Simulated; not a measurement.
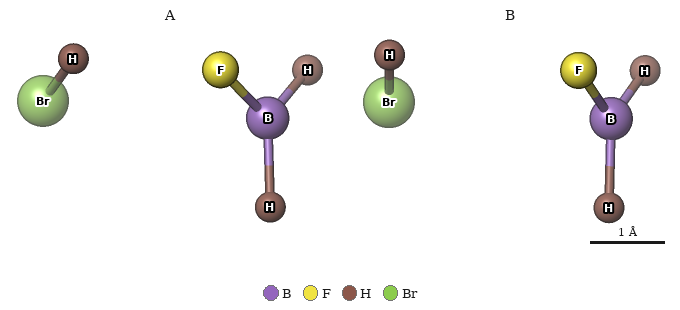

Two geometries of BH₃BrF, drawn at one scale. One is the start of a relaxation, the other its converged end. Style: ball-and-stick. Shown from a free direction.

These are results of an electronic-structure code, RKS B3LYP-D4/def2-SVP, not measurements. Set-up: no spin polarisation; force threshold 0.03 eV/Å; at most 50 steps.

Q: Which one is relaxed?

A: Structure B is the relaxed one. The run was meant to prepare an end point of a later path (reaction) calculation, from a guessed geometry; whether the relaxed structure still is that end point isn't judged here. The largest move after the best rigid fit is that of an H atom, 0.33 Å. By element the largest moves are H 0.33 Å, F 0.27 Å, Br 0.08 Å, B 0.05 Å. Near-neighbour distances that change, for instance: Br–H 1.501 → 1.430 Å. Over 12 accepted moves (14 points after the start) the energy falls by 2.01 kcal/mol. The largest force component goes from 1.3 to 0.018 eV/Å. The line search rejected the trial steps at points 9, 13 of the run, counted from 0.

The B3LYP-D4/def2-SVP relaxation behind this (6 atoms in its input) took 14 s of wall time on one thread of AMD EPYC 9R45 (Zen 5), with a peak memory of 0.17 GiB. The host was shared, and the program was a development build.
